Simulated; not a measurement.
# Simulated STM of Rh(111)-(√3×√3)R30°-La, hcp site

Wanted: filled- and empty-state images of Rh(111)-(√3×√3)R30°-La, hcp site.

Calculated with an electronic-structure code; plane-wave DFT, PBE-D3(BJ), built-in PAW, in the first sound run; inputs show where later runs differ.

**1. Set-up**

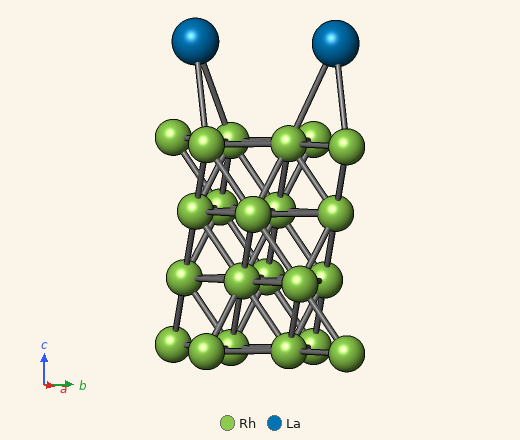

Start, viewed from the side, with the c axis up; rhodium green, lanthanum blue. Some periodic images of atoms are drawn too.

The cell holds 13 atoms: 12 Rh and 1 La. Cell: a = 4.654 Å, b = 4.654 Å, c = 26.785 Å, α = 90.0°, β = 90.0°, γ = 60.0°. Vacuum lies along c.

**2. Relaxing the slab**

The structure is relaxed first, because levels and dipoles at a surface follow the positions of the outer atoms.

Input file input.yaml:

```yaml
crystal:
  lattice:
    - [4.6540305113, 0.0, 0.0]
    - [2.3270152556, 4.0305086528, 0.0]
    - [0.0, 0.0, 26.7850160291]
  atoms:
    - { symbol: Rh, position: [0.0, 0.0, 0.3173416059] }
    - { symbol: Rh, position: [0.33333333, 0.33333333, 0.3173416059] }
    - { symbol: Rh, position: [0.66666667, 0.66666667, 0.3173416059] }
    - { symbol: Rh, position: [0.0, 0.66666667, 0.3992504993] }
    - { symbol: Rh, position: [0.33333333, 0.0, 0.3992504993] }
    - { symbol: Rh, position: [0.66666667, 0.33333333, 0.3992504993] }
    - { symbol: Rh, position: [0.0, 0.33333333, 0.4811593927] }
    - { symbol: Rh, position: [0.33333333, 0.66666667, 0.4811593927] }
    - { symbol: Rh, position: [0.66666667, 0.0, 0.4811593927] }
    - { symbol: Rh, position: [0.0, 0.0, 0.5630682861] }
    - { symbol: Rh, position: [0.33333333, 0.33333333, 0.5630682861] }
    - { symbol: Rh, position: [0.66666667, 0.66666667, 0.5630682861] }
    - { symbol: La, position: [0.6666666667, 1.0, 0.6826583941] }
kpoints:
  mp_grid: { grid: [7, 7, 1] }
hamiltonian:
  xc: pbe
  dispersion: d3bj
scf:
  occupations: { method: fermi_dirac, width: 0.1 }
  convergence: { dr2_threshold: 1.0e-08 }
efield:
  axis: 3
  dipole_correction: true
  ramp_position: 0.97
  ramp_width: 0.06
relax:
  f_tol: 0.015
  max_steps: 90
  constraints: [{ sites: [0, 1, 2, 3, 4, 5] }]
output:
  write_potential: true
  write_density: true
  volumetric_format: npy
```

The run is started by

```
> dft run input.yaml --threads 4 --pin off --max-ram 6144MiB --backend cpu --events-out ev --progress --plain --runs-dir out
```

Numbers of over 12 decimals in the logs are rounded to 6 here.

Log:

```text
Engine: dft, aarch64-unknown-linux-gnu
Pseudopotentials: kind: paw
Pseudopotential: Rh, paw, valence charge 17, recommended cutoff 420 eV (normal), Rh.paw
Pseudopotential: La, paw, valence charge 11, recommended cutoff 420 eV (normal), La.paw
Functional definition: PBE
  parameter kappa = 0.804
  parameter beta = 0.066725
  exchange = pbe_x(kappa = kappa, mu = beta*pi^2/3)
  correlation = pbe_c(beta = beta)
Crystal: 13 atoms, lattice volume = 502.436 Å³
Basis set: ecut = 420 eV, 9875 PW (Γ), exchange–correlation on 64×64×360 points (8 copies of the dense FFT grid, shifted against one another)
Bands: 129, of which v1, the nominal top of the filled ones, is band 108 counted from 1 (107 counted from 0)
Symmetry: 6 space group operations
Space group: P31m (ITA 157), of the structure as read, at distance tolerance 7.9e-5 Å
k-points: 8 of 49 (time reversal used)
Non-local potential: Rh, projectors of the file, l = 0: 3, l = 1: 2, l = 2: 2, l = 3: 1
Non-local potential: La, projectors of the file, l = 0: 3, l = 1: 2, l = 2: 2, l = 3: 3
PAW form: soft (Blöchl's): semilocal exchange-correlation on the pseudo side does not see the compensation charge
PAW one-centre angular grid: Rh, 590 points (default); XC on 64 Gauss nodes
PAW one-centre angular grid: La, 590 points (default); XC on 64 Gauss nodes
Initial density: superposition of atomic densities (neutral atoms: chi_scale 0, normalization atom), corrected by the library's trained network
Initial wavefunctions: pseudopotential atomic-orbital guess
Functional: x = pbe(κ = 0.804, μ = 0.219515), c = pbe(β = 0.066725)
SCF iter   1: F=—  HF=-83086.997885 eV  |F-HF|=—  |Δ(HF+E_count)|=         —  Δρ=1.51e-2  dr2=2.62e1  ethr=1.77e-3  p=0.255 e·Å  D=9.17e-2 V/Å  ΔV_dip=-2.46 eV  dr2_dipole=1.58e1  V_vac-E_F(+/−)=2.61/5.07 eV  ⟨swp⟩=7.8  Hψ=4529  notcnv=0
efield: sawtooth ramp at fractional position 0.9700 (set: `efield.ramp_position`, or a place that a band, a saddle search or an elastic batch's reference lends), width 0.0600; the density the first Hamiltonian is built on has a dipole p = 0.255 e·Å; the dipole correction subtracts the counter field D = 9.17e-2 V/Å, which shifts the + side's vacuum level by -2.46 eV against the − side's; the planar-averaged density in the ramp window peaks in size at 5.4e-5 e/Å³
preconditioner: auto → LDOS  [metal: Δε(μ)=0.008 eV  Ē_g=4.215 eV  σ=0.100 eV  W_gap=0.02  n_scr=110 (ndim 8)  ℏωp=17.9 eV  f_vac=0.511  D(μ)=26.49/eV (n_scr^D=242)  β→1.0]
SCF iter   2: F=—  HF=-83086.876188 eV  |F-HF|=—  |Δ(HF+E_count)|=   1.22e-1  Δρ=1.26e-2  dr2=2.66e0  ethr=1.77e-3  p=0.246 e·Å  D=8.87e-2 V/Å  ΔV_dip=-2.38 eV  dr2_dipole=8.51e-1  V_vac-E_F(+/−)=2.82/5.20 eV  ⟨swp⟩=2.0  Hψ=1218  notcnv=0
SCF iter   3: F=—  HF=-83086.851988 eV  |F-HF|=—  |Δ(HF+E_count)|=   2.42e-2  Δρ=3.97e-3  dr2=1.79e0  ethr=1.24e-3  p=0.249 e·Å  D=8.97e-2 V/Å  ΔV_dip=-2.40 eV  dr2_dipole=9.77e-1  V_vac-E_F(+/−)=2.80/5.20 eV  ⟨swp⟩=2.1  Hψ=1058  notcnv=0
SCF iter   4: F=—  HF=-83086.835561 eV  |F-HF|=—  |Δ(HF+E_count)|=   1.64e-2  Δρ=9.95e-4  dr2=6.30e-2  ethr=8.32e-4  p=0.244 e·Å  D=8.78e-2 V/Å  ΔV_dip=-2.35 eV  dr2_dipole=2.52e-2  V_vac-E_F(+/−)=2.85/5.20 eV  ⟨swp⟩=2.0  Hψ=1051  notcnv=0
SCF iter   5: F=—  HF=-83086.834290 eV  |F-HF|=—  |Δ(HF+E_count)|=   1.27e-3  Δρ=2.74e-4  dr2=1.24e-3  ethr=2.93e-5  p=0.237 e·Å  D=8.55e-2 V/Å  ΔV_dip=-2.29 eV  dr2_dipole=7.20e-5  V_vac-E_F(+/−)=2.89/5.18 eV  ⟨swp⟩=2.0  Hψ=1330  notcnv=0
SCF iter   6: F=—  HF=-83086.834217 eV  |F-HF|=—  |Δ(HF+E_count)|=   7.38e-5  Δρ=1.15e-4  dr2=7.42e-4  ethr=5.76e-7  p=0.236 e·Å  D=8.50e-2 V/Å  ΔV_dip=-2.28 eV  dr2_dipole=3.37e-4  V_vac-E_F(+/−)=2.90/5.18 eV  ⟨swp⟩=2.1  Hψ=1623  notcnv=0
SCF iter   7: F=—  HF=-83086.834225 eV  |F-HF|=—  |Δ(HF+E_count)|=   8.88e-6  Δρ=4.11e-5  dr2=7.89e-5  ethr=3.45e-7  p=0.236 e·Å  D=8.51e-2 V/Å  ΔV_dip=-2.28 eV  dr2_dipole=2.75e-5  V_vac-E_F(+/−)=2.90/5.18 eV  ⟨swp⟩=1.0  Hψ=1032  notcnv=0
SCF iter   8: F=—  HF=-83086.834261 eV  |F-HF|=—  |Δ(HF+E_count)|=   3.51e-5  Δρ=2.19e-5  dr2=5.58e-6  ethr=3.67e-8  p=0.236 e·Å  D=8.51e-2 V/Å  ΔV_dip=-2.28 eV  dr2_dipole=1.57e-6  V_vac-E_F(+/−)=2.90/5.18 eV  ⟨swp⟩=1.8  Hψ=1218  notcnv=0
SCF iter   9: F=—  HF=-83086.834870 eV  |F-HF|=—  |Δ(HF+E_count)|=   6.09e-4  Δρ=5.49e-6  dr2=6.41e-7  ethr=2.59e-9  p=0.236 e·Å  D=8.51e-2 V/Å  ΔV_dip=-2.28 eV  dr2_dipole=1.51e-8  V_vac-E_F(+/−)=2.90/5.18 eV  ⟨swp⟩=2.0  Hψ=1605  notcnv=0
SCF iter  10: F=—  HF=-83086.834870 eV  |F-HF|=—  |Δ(HF+E_count)|=   6.97e-9  Δρ=2.75e-6  dr2=5.90e-8  ethr=2.98e-10  p=0.236 e·Å  D=8.52e-2 V/Å  ΔV_dip=-2.28 eV  dr2_dipole=8.42e-10  V_vac-E_F(+/−)=2.90/5.18 eV  ⟨swp⟩=2.0  Hψ=1552  notcnv=0
SCF iter  11: F=—  HF=-83086.834870 eV  |F-HF|=—  |Δ(HF+E_count)|=   1.48e-8  Δρ=8.89e-7  dr2=1.07e-8  ethr=4.65e-12  p=0.236 e·Å  D=8.52e-2 V/Å  ΔV_dip=-2.28 eV  dr2_dipole=2.28e-9  V_vac-E_F(+/−)=2.90/5.18 eV  ⟨swp⟩=10.0  Hψ=7970  notcnv=0
SCF iter  12: F=-83086.834870 eV  HF=-83086.834870 eV  |F-HF|=1.46e-10  |Δ(HF+E_count)|=   7.79e-9  Δρ=3.42e-7  dr2=1.54e-9  ethr=4.65e-12  p=0.236 e·Å  D=8.52e-2 V/Å  ΔV_dip=-2.28 eV  dr2_dipole=2.71e-11  V_vac-E_F(+/−)=2.90/5.18 eV  ⟨swp⟩=9.0  Hψ=6922  notcnv=0
SCF 1 converged in 12 iterations: F = -83086.834870 eV  dr2 = 1.54e-9
  greatest PAW one-centre occupation: 1.000 electrons in one spin orbital (limit 2), on the Rh atom at site 8 (counted from 0), in its partial waves of l = 0
relax step   1: F+E_penalty+E_count = -83086.83486961 eV  Δ(F+E_penalty+E_count) = +0.000e0 eV  max|allowed force component| = 2.308e0 eV/Å  Δτ_max = 0.0000 Å  (12 SCF iters, accepted)
Initial density: handed on by an earlier stage of this run
Initial wavefunctions: those handed on with the density
iter 1 solved again at ethr=5.46e-4 eV; its pass at ethr=3.10e-3 eV (dr2=1.17e0 eV) is discarded
SCF iter   1: F=—  HF=-83087.386096 eV  |F-HF|=—  |Δ(HF+E_count)|=         —  Δρ=5.05e-3  dr2=1.27e0  ethr=5.46e-4  p=0.236 e·Å  D=8.52e-2 V/Å  ΔV_dip=-2.28 eV  dr2_dipole=1.26e-1  V_vac-E_F(+/−)=2.92/5.20 eV  ⟨swp⟩=1.1  Hψ=3115  notcnv=0
efield: sawtooth ramp at fractional position 0.9700 (set: `efield.ramp_position`, or a place that a band, a saddle search or an elastic batch's reference lends), width 0.0600; the density the first Hamiltonian is built on has a dipole p = 0.236 e·Å; the dipole correction subtracts the counter field D = 8.52e-2 V/Å, which shifts the + side's vacuum level by -2.28 eV against the − side's; the planar-averaged density in the ramp window peaks in size at 1.9e-6 e/Å³
[...]
relax step   5: F+E_penalty+E_count = -83088.96332740 eV  Δ(F+E_penalty+E_count) = -4.742e-1 eV  max|allowed force component| = 1.754e0 eV/Å  Δτ_max = 0.1963 Å  (12 SCF iters, accepted)
[...]
relax step   6: F+E_penalty+E_count = -83089.17977289 eV  Δ(F+E_penalty+E_count) = -2.164e-1 eV  max|allowed force component| = 2.601e-1 eV/Å  Δτ_max = 0.1949 Å  (11 SCF iters, accepted)
[...]
relax step   7: F+E_penalty+E_count = -83089.19293474 eV  Δ(F+E_penalty+E_count) = -1.316e-2 eV  max|allowed force component| = 3.623e-1 eV/Å  Δτ_max = 0.1944 Å  (12 SCF iters, accepted)
[...]
relax step   8: F+E_penalty+E_count = -83089.23898331 eV  Δ(F+E_penalty+E_count) = -4.605e-2 eV  max|allowed force component| = 2.655e-2 eV/Å  Δτ_max = 0.0834 Å  (11 SCF iters, accepted)
SCF iter   1: F=—  HF=-83089.238475 eV  |F-HF|=—  |Δ(HF+E_count)|=         —  Δρ=1.97e-4  dr2=2.81e-4  ethr=1.52e-6  p=0.273 e·Å  D=9.85e-2 V/Å  ΔV_dip=-2.64 eV  dr2_dipole=7.98e-5  V_vac-E_F(+/−)=2.49/5.13 eV  ⟨swp⟩=2.0  Hψ=1746  notcnv=0
efield: sawtooth ramp at fractional position 0.9700 (set: `efield.ramp_position`, or a place that a band, a saddle search or an elastic batch's reference lends), width 0.0600; the density the first Hamiltonian is built on has a dipole p = 0.273 e·Å; the dipole correction subtracts the counter field D = 9.85e-2 V/Å, which shifts the + side's vacuum level by -2.64 eV against the − side's; the planar-averaged density in the ramp window peaks in size at 1.6e-6 e/Å³
preconditioner: auto → LDOS  [metal: Δε(μ)=0.025 eV  Ē_g=5.032 eV  σ=0.100 eV  W_gap=0.06  n_scr=110 (ndim 8)  ℏωp=17.9 eV  f_vac=0.563  D(μ)=19.30/eV (n_scr^D=136)  β→1.0]
SCF iter   2: F=—  HF=-83089.238486 eV  |F-HF|=—  |Δ(HF+E_count)|=   1.11e-5  Δρ=1.10e-4  dr2=6.40e-5  ethr=1.31e-7  p=0.273 e·Å  D=9.84e-2 V/Å  ΔV_dip=-2.64 eV  dr2_dipole=1.35e-6  V_vac-E_F(+/−)=2.50/5.13 eV  ⟨swp⟩=2.0  Hψ=1686  notcnv=0
SCF iter   3: F=—  HF=-83089.238449 eV  |F-HF|=—  |Δ(HF+E_count)|=   3.75e-5  Δρ=2.71e-5  dr2=5.97e-6  ethr=2.98e-8  p=0.273 e·Å  D=9.84e-2 V/Å  ΔV_dip=-2.64 eV  dr2_dipole=5.63e-8  V_vac-E_F(+/−)=2.50/5.13 eV  ⟨swp⟩=2.0  Hψ=1564  notcnv=0
SCF iter   4: F=—  HF=-83089.239050 eV  |F-HF|=—  |Δ(HF+E_count)|=   6.01e-4  Δρ=7.82e-6  dr2=7.42e-7  ethr=2.78e-9  p=0.273 e·Å  D=9.85e-2 V/Å  ΔV_dip=-2.64 eV  dr2_dipole=1.88e-7  V_vac-E_F(+/−)=2.49/5.13 eV  ⟨swp⟩=3.0  Hψ=1935  notcnv=0
SCF iter   5: F=—  HF=-83089.239050 eV  |F-HF|=—  |Δ(HF+E_count)|=   7.61e-9  Δρ=2.75e-6  dr2=8.43e-8  ethr=3.45e-10  p=0.273 e·Å  D=9.85e-2 V/Å  ΔV_dip=-2.64 eV  dr2_dipole=4.71e-8  V_vac-E_F(+/−)=2.49/5.13 eV  ⟨swp⟩=2.1  Hψ=1496  notcnv=0
SCF iter   6: F=—  HF=-83089.239050 eV  |F-HF|=—  |Δ(HF+E_count)|=   3.39e-8  Δρ=1.29e-6  dr2=3.09e-8  ethr=3.92e-11  p=0.273 e·Å  D=9.85e-2 V/Å  ΔV_dip=-2.64 eV  dr2_dipole=9.08e-9  V_vac-E_F(+/−)=2.49/5.13 eV  ⟨swp⟩=2.0  Hψ=1546  notcnv=0
SCF iter   7: F=-83089.239050 eV  HF=-83089.239050 eV  |F-HF|=1.38e-9  |Δ(HF+E_count)|=   5.05e-9  Δρ=4.36e-7  dr2=2.43e-9  ethr=4.65e-12  p=0.273 e·Å  D=9.85e-2 V/Å  ΔV_dip=-2.64 eV  dr2_dipole=8.05e-10  V_vac-E_F(+/−)=2.49/5.13 eV  ⟨swp⟩=8.5  Hψ=8035  notcnv=0
SCF 9 converged in 7 iterations: F = -83089.239050 eV  dr2 = 2.43e-9
relax step   9: F+E_penalty+E_count = -83089.23905043 eV  Δ(F+E_penalty+E_count) = -6.712e-5 eV  max|allowed force component| = 3.404e-3 eV/Å  Δτ_max = 0.0027 Å  (7 SCF iters, accepted)
NSCF: frozen V_eff on 8 k-points
the band table was solved once a step of the walk had ended and its energy, with any forces and stress, was formed, with the checks that follow a solve (4220 applications of the Hamiltonian). They found nothing against the state; the energy, forces and stress were not computed again (output.eigenvalues in the input reference)
WARN: The output density's exchange-correlation potential varies sharply where the density is thin. Do not read a vacuum level from v_tot or v_xc, or from such a field of the output density. On a cell that repeats whose density bears no net charge and no dipole along the vacuum's axis use v_es (v_loc + v_h of the components); under efield.dipole_correction with no amplitude use v_es + v_field, which holds any externa [...]
SCF converged after 7 iterations
Free energy (F): -83089.239050 eV
Harris-Foulkes:  -83089.239050 eV  (|F-HF|=1.38e-9)
Internal energy: -83088.606960 eV  (E = F + TS)
E sigma→0 (E₀):  -83088.923005 eV
Entropy (-TS):   -0.632091 eV (-48.622 meV/atom)
Fermi energy:    5.969260 eV
Dipole field:    D = 0.098503 V/Å  (p = 0.273507 e·Å, saw-weighted, corrected)
Work function:   Φ+ = 2.4938 eV   Φ− = 5.1322 eV
Levels:          The Fermi level and band energies are counted from a zero that moves with the ramp; work functions are not
--- Per-component energies (eV) ---
  E_band       = -4430.879696
  E_kinetic    = 7074.830990
  E_local      = -443520.103471  (includes V_loc(G=0)·N_el)
  E_nonlocal   = 4360.675094
  E_hartree    = 217217.132318
  E_xc         = -2798.459498
  E_vxc        = -3485.251803  (∫ρ·V_xc dr)
  E_paw        = -48464.189578  (= ΣΔE_a)
  E_vpaw       = -3323.466720  (= ΣTr[D̂ρ^β])
  E_aug_tail   = 0.010264  (compensation charges beyond the density's cutoff)
  E_efield     = 0.013471  (sawtooth field / dipole correction)
  E_vefield    = 28.183357  (∫n·V_field dr)
  E_ewald      = 183047.977881
  E_disp       = -6.494431  (pairwise vdW)
  E_smearing   = -0.632091  (= −TS)
  E_closure    = -0.000000  (closes the sum)
  Σ components = -83089.239050   (vs F -83089.239050, Δ=0.00e0)
--- Forces (eV/Å), atoms counted from 1 ---
  atom   1  Rh     0.00685347     0.00000000     0.23303876
  atom   2  Rh    -0.00342674     0.00593528     0.23303876
  atom   3  Rh    -0.00342674    -0.00593528     0.23303876
  atom   4  Rh    -0.01201321     0.02080749    -0.23281459
  atom   5  Rh     0.02402642     0.00000000    -0.23281459
  atom   6  Rh    -0.01201321    -0.02080749    -0.23281459
  atom   7  Rh    -0.00000000     0.00000000     0.00008088
  atom   8  Rh     0.00000000     0.00000000     0.00008088
  atom   9  Rh     0.00000000     0.00000000    -0.00274618
  atom  10  Rh     0.00340412     0.00000000     0.00146910
  atom  11  Rh    -0.00170206     0.00294805     0.00146910
  atom  12  Rh    -0.00170206    -0.00294805     0.00146910
  atom  13  La     0.00000000    -0.00000000    -0.00246606
  max |Σ_I F_I| component: 2.93e-5 eV/Å
--- Band table (eV; the first three rows and the last of 8) ---
  k-point 0: bands = [... 104 lower, 5.3780, 5.3780, 5.8338, 5.8338, 6.0170, 6.0170, 6.1612, 6.1994, ... 17 higher]
  k-point 1: bands = [... 104 lower, 5.3176, 5.4499, 5.4847, 5.8337, 5.9179, 6.0227, 6.1683, 6.2101, ... 17 higher]
  k-point 2: bands = [... 104 lower, 5.4555, 5.7335, 5.8281, 5.8810, 6.0878, 6.1745, 6.2353, 6.3784, ... 17 higher]
  k-point 7: bands = [... 104 lower, 5.7281, 5.7342, 5.8285, 5.9580, 5.9845, 6.0282, 6.1343, 6.3470, ... 17 higher]
--- Relaxed structure (9 steps of the walk, 9 accepted, 0 SCFs on fresh bases) ---
  F+E_penalty+E_count = -83089.23905043 eV   max|allowed force component| = 3.404e-3 eV/Å
  atoms:
    - { symbol: Rh, position: [-1.666666727705691e-9, 0.0, 0.317342] }
    - { symbol: Rh, position: [0.333333, 0.333333, 0.317342] }
    - { symbol: Rh, position: [0.666667, 0.666667, 0.317342] }
    - { symbol: Rh, position: [5.551115123125783e-17, 0.666667, 0.399250] }
    - { symbol: Rh, position: [0.333333, 0, 0.399250] }
    - { symbol: Rh, position: [0.666667, 0.333333, 0.399250] }
    - { symbol: Rh, position: [0.0, 0.333333, 0.479651] }
    - { symbol: Rh, position: [0.333333, 0.666667, 0.479651] }
    - { symbol: Rh, position: [0.666667, 0, 0.480302] }
    - { symbol: Rh, position: [0.011838, -3.089233837853227e-19, 0.563720] }
    - { symbol: Rh, position: [0.321495, 0.345171, 0.563720] }
    - { symbol: Rh, position: [0.666667, 0.654829, 0.563720] }
    - { symbol: La, position: [0.666667, 1.0, 0.641732] }
```

Wall time 2.9 min (4 threads of Arm Neoverse V2, shared host); peak memory 1.6 GiB.

The steps of the relaxation:

```tsv
step	energy less that of the first step (eV)	largest force component (eV/Å)
1	0.0000	2.3083
2	-0.5163	2.5646
3	-1.1096	2.7311
4	-1.6542	2.5609
5	-2.1285	1.7538
6	-2.3449	0.2601
7	-2.3581	0.3623
8	-2.4041	0.0266
9	-2.4042	0.0034
```

Forces are held to the 6 operations that the run works with; a distortion that breaks them can't arise in this run.

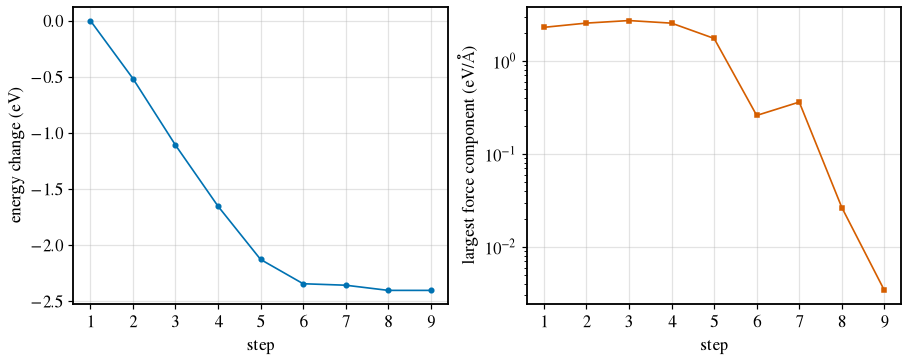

Energy and largest force along the relaxation.

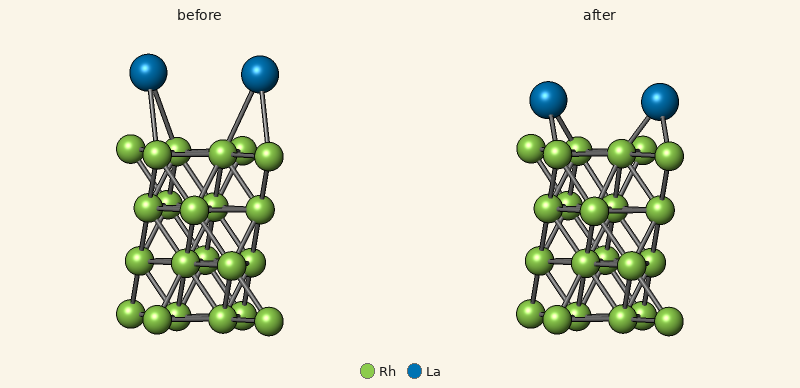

Before and after, at one scale.

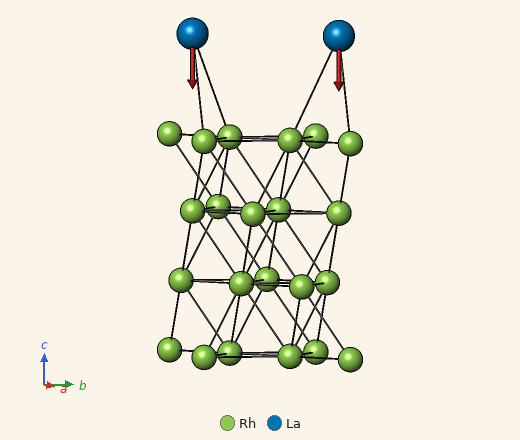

Displacements in the relaxation, exaggerated; the longest in the cell stands for 1.10 Å. Some periodic images of atoms are drawn too.

The atoms that moved most (Å):

```tsv
atom	dx	dy	dz	length
La13	0.000	0.000	-1.096	1.096
Rh12	-0.028	-0.048	0.017	0.058
Rh11	-0.028	0.048	0.017	0.058
Rh10	0.055	0.000	0.017	0.058
Rh7	0.000	0.000	-0.040	0.040
Rh8	0.000	0.000	-0.040	0.040
Rh9	0.000	0.000	-0.023	0.023
```

This step gave:

- energy at zero smearing: -83088.9230 eV
- work function, upper face: 2.494 eV
- work function, lower face: 5.132 eV
- dipole along the normal: 0.2735 e·Å
- step between the vacuum levels: -2.638 eV

The relaxation took 9 steps and lowered the energy by 2.4 eV; the largest force on the free atoms ends at 0.0034 eV/Å.

The work function of the upper face is 2.49 eV.

(Continued in part 2 of 3.)

[Logs are printed without paths, hosts, clocks, repeated set-up lines and the standing remarks that a program may print on its own settings, such as how far it seeks lower states.]

[Hosts, paths, dates, database ids (printed as entryN), source tags and the programs' standing remarks are cut or masked in the printed files.]
